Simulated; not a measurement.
# AlH3O3: molecular dynamics, part 2 of 2

Purpose: to follow the molecule's vibrations and see whether its bonds hold. The start is relaxed first. Runs: 150 steps of 0.5 fs at constant energy, with velocities drawn for 1500 K; 150 steps of 0.25 fs at constant energy, with velocities drawn for 500 K.

RKS r2SCAN-D4/def2-SVP. Earlier steps stand in the parts before.

**9. What the atoms did**

The trajectory, every 11 steps (energies from step 0):

| time (fs) | T (K) | potential energy change (meV/atom) | total energy change (meV/atom) |
| --- | --- | --- | --- |
| 0.0 | 500 | 0.0 | 0.00 |
| 2.8 | 558 | -5.4 | 0.00 |
| 5.5 | 659 | -14.7 | -0.03 |
| 8.2 | 657 | -14.5 | 0.01 |
| 11.0 | 625 | -11.5 | 0.03 |
| 13.8 | 605 | -9.7 | 0.02 |
| 16.5 | 564 | -5.9 | 0.00 |
| 19.2 | 491 | 0.9 | 0.06 |
| 22.0 | 644 | -13.3 | 0.03 |
| 24.8 | 859 | -33.2 | -0.02 |
| 27.5 | 884 | -35.4 | 0.07 |
| 30.2 | 1027 | -48.6 | 0.02 |
| 33.0 | 1049 | -50.7 | -0.03 |
| 35.8 | 795 | -27.1 | 0.08 |
| 37.5 | 901 | -37.1 | -0.07 |

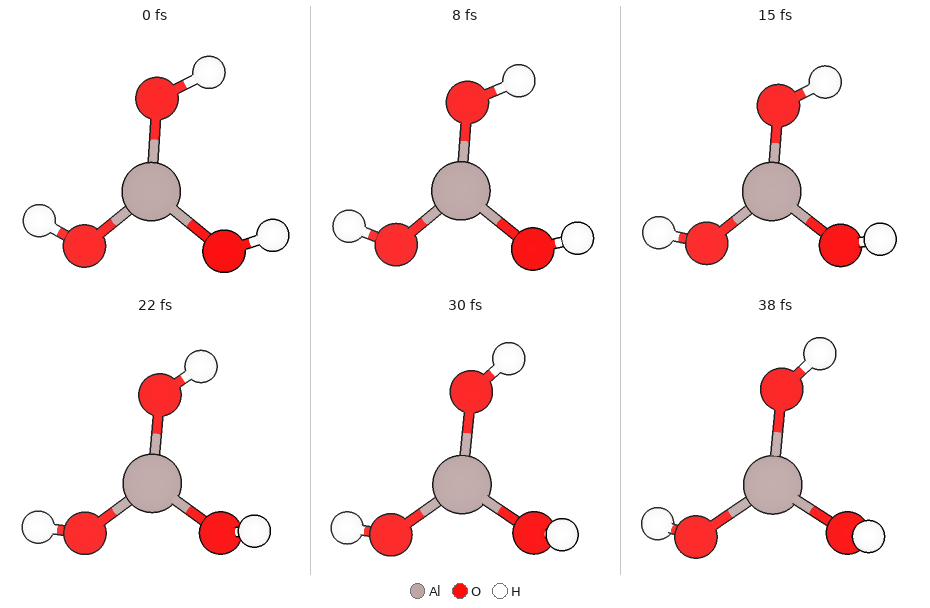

Six frames of the run, seen from a chosen angle. Sticks join atoms within a bonding distance in each frame.

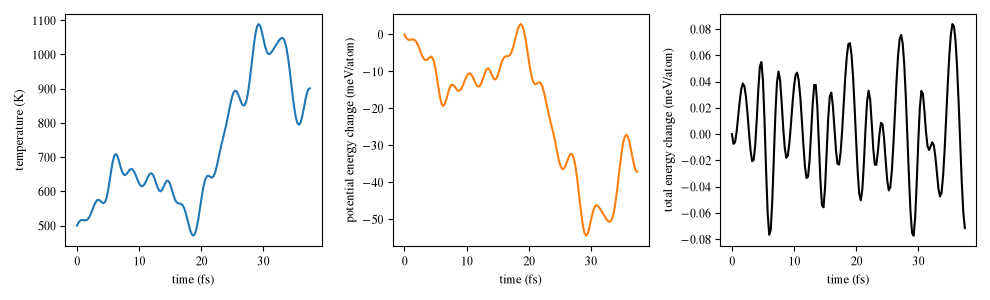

Time series of the run, each on its own scale.

**10. Positions and forces**

Positions (Å) and forces (eV/Å):

```xyz
7
time_fs=4.8 T=580 dE=-0.0511
Al    0.008   -0.088    0.011    0.994   -1.937    0.178
O    -0.091   -0.233    1.712   -0.261    0.838   -0.058
H    -0.901    0.051    2.154    0.111   -0.169    0.054
O     1.677   -0.382   -0.457   -0.834    0.362   -1.154
H     2.046   -0.549   -1.358   -0.609    0.300    1.195
O    -1.442   -0.557   -0.821    0.267    2.413    3.820
H    -1.312   -0.935   -1.625    0.332   -1.808   -4.036
7
time_fs=9.5 T=646 dE=-0.0941
Al    0.005   -0.095    0.008    1.423   -1.317    0.692
O    -0.092   -0.230    1.685   -0.776    0.975    1.116
H    -0.860    0.051    2.219    0.656   -0.355   -0.460
O     1.628   -0.391   -0.452    0.025    0.460   -0.963
H     2.067   -0.414   -1.320   -0.414    0.053    0.674
O    -1.396   -0.544   -0.794   -0.295   -1.281   -3.779
H    -1.252   -1.007   -1.716   -0.619    1.465    2.720
7
time_fs=14.0 T=615 dE=-0.0745
Al    0.013   -0.111    0.011    0.616   -0.751    1.334
O    -0.096   -0.218    1.669    0.726    0.395    0.436
H    -0.792    0.017    2.254   -0.857    0.186    0.674
O     1.578   -0.392   -0.453    0.906    0.254   -0.399
H     2.054   -0.300   -1.267    0.285    0.013   -0.422
O    -1.356   -0.537   -0.796   -1.678    1.757    2.181
H    -1.279   -0.949   -1.591    0.002   -1.853   -3.803
7
time_fs=18.8 T=470 dE=0.0196
Al    0.026   -0.133    0.024   -0.912   -0.409    1.207
O    -0.098   -0.197    1.664   -1.161    0.826    2.807
H    -0.791   -0.019    2.345    1.041   -0.330   -1.212
O     1.539   -0.391   -0.462    4.102    0.564   -3.039
H     2.088   -0.159   -1.264   -1.145   -0.572    1.728
O    -1.335   -0.524   -0.802   -1.870   -1.452   -3.917
H    -1.337   -0.994   -1.711   -0.055    1.374    2.425
7
time_fs=23.5 T=754 dE=-0.1642
Al    0.032   -0.160    0.046   -1.461   -0.721    0.443
O    -0.105   -0.168    1.685    1.475    0.243   -0.200
H    -0.738   -0.080    2.346   -1.605    0.191    1.527
O     1.541   -0.385   -0.493    0.296   -0.953    1.521
H     2.061   -0.080   -1.164    2.154    1.057   -2.632
O    -1.336   -0.519   -0.838   -0.728    0.713    0.681
H    -1.427   -0.928   -1.672   -0.131   -0.531   -1.338
7
time_fs=28.0 T=952 dE=-0.2919
Al    0.027   -0.191    0.070   -0.833   -0.819   -0.758
O    -0.106   -0.135    1.717   -1.151    0.339    2.322
H    -0.796   -0.129    2.426    1.106   -0.015   -1.406
O     1.564   -0.383   -0.527    2.714    1.383   -2.264
H     2.170    0.050   -1.221   -1.774   -1.223    1.930
O    -1.349   -0.510   -0.872   -0.516   -0.388   -1.242
H    -1.508   -0.909   -1.762    0.454    0.724    1.419
7
time_fs=32.8 T=1046 dE=-0.3530
Al    0.016   -0.229    0.090    0.424   -0.718   -1.221
O    -0.112   -0.096    1.768    1.144    0.239   -1.099
H    -0.798   -0.184    2.395   -1.125   -0.120    0.812
O     1.609   -0.371   -0.576   -3.066   -1.519    2.753
H     2.147    0.089   -1.139    1.954    1.758   -2.143
O    -1.365   -0.498   -0.909    0.202   -0.044   -0.049
H    -1.553   -0.838   -1.805    0.466    0.404    0.947
7
time_fs=37.5 T=901 dE=-0.2598
Al    0.008   -0.273    0.101    0.851   -0.131   -1.100
O    -0.112   -0.056    1.814   -0.633   -0.346   -0.488
H    -0.880   -0.240    2.395    0.700    0.201   -0.746
O     1.635   -0.363   -0.609   -0.311    1.343   -0.330
H     2.217    0.230   -1.182   -1.603   -1.307    1.402
O    -1.377   -0.483   -0.936    0.960    0.631    2.535
H    -1.535   -0.757   -1.815    0.035   -0.391   -1.273
```

On run 2: The temperature starts at 500 K and averages 852 K in the second half, where it ranges from 470 to 1089 K; the start was no minimum (force components up to 2.8 eV/Å), and the potential energy that it sheds (32 meV/atom) turns into motion, which in so few atoms is no thermal temperature. The total energy strays from its start by at most 0.08 meV/atom, 0.1 % of the mean kinetic energy, which is good for a step of 0.25 fs. The bonding pattern survives the run.

**11. Results**

What follows sums up all 2 parts.

| quantity | value |
| --- | --- |
| relaxation of the start | 8 moves, 0.689 eV lower |
| run 1: length | 150 steps of 0.5 fs |
| run 1: temperature, first and last step | 1500 and 529 K |
| run 1: temperature, second half | mean 895 K, from 399 to 1366 K |
| run 1: potential energy, second half | +56 meV/atom from this run's first step |
| run 1: largest change of the total energy | 0.87 meV/atom |
| run 1: bonds formed or broken | 0 |
| run 2: length | 150 steps of 0.25 fs |
| run 2: temperature, first and last step | 500 and 901 K |
| run 2: temperature, second half | mean 852 K, from 470 to 1089 K |
| run 2: potential energy, second half | -32 meV/atom from this run's first step |
| run 2: largest change of the total energy | 0.08 meV/atom |
| run 2: bonds formed or broken | 0 |

Mean temperatures of the second halves: 895 K, 852 K. No bond formed or broke in any run. 38 fs on 7 atoms is far too short and small for converged averages. The nuclei move classically, without zero-point motion, which matters most for hydrogen.

Wall time of the runs with 7 atoms in the input: r2SCAN-D4/def2-SVP relaxation, 17 s; r2SCAN-D4/def2-SVP dynamics (2 runs), 3.9 to 4.1 min each. They ran on one thread of Intel Xeon 6975P-C (Granite Rapids). Launch command: `dft run input.yaml --threads 1 --pin off --max-ram 2048MiB --backend cpu --events-out ev --progress --plain --runs-dir out`. The times give a sense of scale, and aren't a controlled comparison. The hosts were shared with other jobs. The program was a development build.
